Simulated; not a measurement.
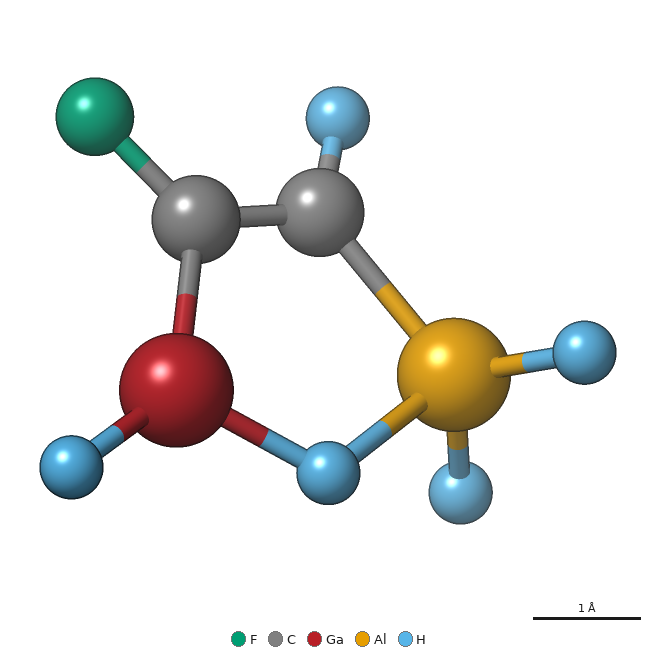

The structure as it stands in the input.

Input:

```yaml
crystal:
  periodic: [false, false, false]
  atoms:
    - {symbol: F, position_ang: [0.192444, -2.712830, 0.244996]}
    - {symbol: C, position_ang: [0.120774, -1.367904, 0.130948]}
    - {symbol: Ga, position_ang: [1.607346, -0.188542, 0.469147]}
    - {symbol: C, position_ang: [-0.993972, -0.728711, -0.231537]}
    - {symbol: Al, position_ang: [-0.886846, 1.250604, -0.338318]}
    - {symbol: H, position_ang: [0.948625, 1.289811, 0.183370]}
    - {symbol: H, position_ang: [3.099359, -0.194979, 0.887831]}
    - {symbol: H, position_ang: [-1.875868, -1.339436, -0.440755]}
    - {symbol: H, position_ang: [-1.485591, 2.088256, 0.873638]}
    - {symbol: H, position_ang: [-0.726261, 1.903730, -1.779331]}
basis:
  gaussian: {orbitals: def2-SVP}
hamiltonian: {xc: {name: PBE}}
md: {timestep: 0.5 fs, n_steps: 30, ensemble: nvt_langevin, temperature: 1500, initial_velocities: maxwell_boltzmann, friction: 0.01, seed: 171}
```

Command:

```sh
dft run in.yaml --threads 4 --pin off --events-out ev --progress --plain --max-ram 10444MiB
```

Result (its end):

```
mean field -63814.94882762 eV, -2345.1561140891 hartree, gradient 1.5e-5 eV, S^2 0.000000; 1 other end points of the search recorded, 0 dependent functions left out
the calculation of the forces begins
reference -63814.94887234 eV, -2345.1561157324 hartree; 35, 35 occupied and 82, 82 virtual orbitals, 1302 factors
md step    30: t =    15.00 fs  T =   547.4 K  F+E_penalty+E_count = -63814.94882762 eV  E_kin = 0.707606 eV  (31 SCF iters)
Total energy: -63814.94887234 eV, -2345.1561157324 hartree
Atom 0 at     0.075128    -2.776586     0.226414 Å, force     1.007569    -0.721099     0.457669 eV/Å
Atom 1 at     0.179130    -1.447144     0.130954 Å, force     0.316281    -0.114870    -0.329346 eV/Å
Atom 2 at     1.666857    -0.155975     0.471384 Å, force    -0.287014    -0.016662     0.251511 eV/Å
Atom 3 at    -0.954345    -0.790307    -0.177879 Å, force    -1.940272     0.346743     1.133624 eV/Å
Atom 4 at    -0.979654     1.181876    -0.267246 Å, force     1.015813     0.758750    -0.373843 eV/Å
Atom 5 at     0.860986     1.123913     0.027449 Å, force    -0.616558     0.748583    -0.422556 eV/Å
Atom 6 at     2.817925     0.748103     1.105794 Å, force     0.306617    -0.960173     0.093415 eV/Å
Atom 7 at    -1.880106    -1.441394     0.038884 Å, force     0.866716     0.536176    -0.789370 eV/Å
Atom 8 at    -1.328275     2.331675     0.776327 Å, force    -0.418916    -0.312825     0.602677 eV/Å
Atom 9 at    -0.586040     2.034894    -1.554599 Å, force    -0.250236    -0.264623    -0.623780 eV/Å
Dipole moment:     0.366356    -0.425390     0.200024 e Å
```

Self-consistency was reached.

Cost: the run behind this (10 atoms in its input) took 19 s (wall time) on 4 threads of Intel Xeon 6975P-C. The host was shared, so the time is rough. The program was a development build.
